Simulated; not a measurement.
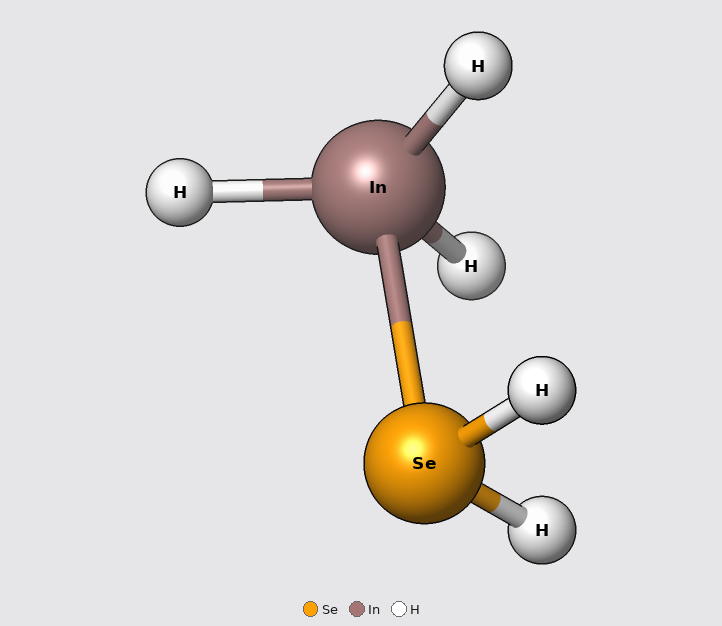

The picture shows the input geometry.

Input:

```yaml
crystal:
  periodic: [false, false, false]
  atoms:
    - {symbol: Se, position_ang: [-1.031997, -1.328706, 0.500012]}
    - {symbol: In, position_ang: [0.497701, 1.176831, -0.010189]}
    - {symbol: H, position_ang: [0.160460, -2.184654, 0.497188]}
    - {symbol: H, position_ang: [-1.272483, -1.596851, -0.922953]}
    - {symbol: H, position_ang: [-0.033955, 1.314721, -1.651573]}
    - {symbol: H, position_ang: [-0.294917, 2.094215, 1.221303]}
    - {symbol: H, position_ang: [2.036392, 0.456544, 0.320611]}
basis:
  gaussian: {orbitals: def2-SVP}
hamiltonian: {xc: {name: BLYP}, dispersion: d3bjatm}
md: {timestep: 0.5 fs, n_steps: 20, ensemble: nve, temperature: 1000, initial_velocities: maxwell_boltzmann, seed: 635}
```

Command:

```sh
dft run in.yaml --threads 4 --pin off --events-out ev --progress --plain --max-ram 10444MiB
```

Output (its end):

```
mean field -70594.68954216 eV, -2594.3069898753 hartree, gradient 2.6e-5 eV, S^2 0.000000; 0 other end points of the search recorded, 0 dependent functions left out
the calculation of the forces begins
reference -70594.68990406 eV, -2594.3070031746 hartree; 30, 30 occupied and 53, 53 virtual orbitals, 952 factors
md step    19: t =     9.50 fs  T =   509.8 K  F+E_penalty+E_count = -70594.96507411 eV  E_kin = 0.329464 eV  conserved = -70594.63561029 eV  (26 SCF iters)
these checks for a lower state are left out or cut short: starts, cluster_reference, orbital_swaps, neighbouring_geometries, increment
952 factors; their error is unknown
mean field -70594.66964094 eV, -2594.3062585188 hartree, gradient 2.5e-5 eV, S^2 0.000000; 0 other end points of the search recorded, 0 dependent functions left out
the calculation of the forces begins
reference -70594.67000272 eV, -2594.3062718140 hartree; 30, 30 occupied and 53, 53 virtual orbitals, 952 factors
952 factors; their error is unknown
mean field -70594.66964094 eV, -2594.3062585188 hartree, gradient 2.5e-5 eV, S^2 0.000000; 1 other end points of the search recorded, 0 dependent functions left out
the calculation of the forces begins
reference -70594.67000272 eV, -2594.3062718140 hartree; 30, 30 occupied and 53, 53 virtual orbitals, 952 factors
md step    20: t =    10.00 fs  T =   480.1 K  F+E_penalty+E_count = -70594.94565712 eV  E_kin = 0.310286 eV  conserved = -70594.63537135 eV  (26 SCF iters)
Total energy: -70594.94601890 eV, -2594.3164152216 hartree
Atom 0 at    -1.028581    -1.316282     0.497944 Å, force     1.646712    -0.420367     0.991385 eV/Å
Atom 1 at     0.488305     1.163498    -0.003090 Å, force     0.577336     0.742073    -0.876567 eV/Å
Atom 2 at     0.427048    -1.818968     0.209782 Å, force    -1.088281     0.299764     0.616246 eV/Å
Atom 3 at    -1.229929    -1.651838    -0.873063 Å, force    -0.578184    -0.134415    -1.471460 eV/Å
Atom 4 at     0.163815     1.212490    -1.821859 Å, force    -0.161861     0.011729     0.730710 eV/Å
Atom 5 at    -0.132742     2.368592     1.170339 Å, force     0.000599    -0.447559    -0.248285 eV/Å
Atom 6 at     2.169926     0.519087     0.132769 Å, force    -0.396322    -0.051226     0.257972 eV/Å
Dipole moment:    -0.397177    -0.699409     0.090129 e Å
```

The run converged.

Run time: the run behind this (7 atoms in its input) took 14 s (wall time) on 4 threads of Arm Neoverse V2. The host was shared, so the time is rough. The program was a development build.
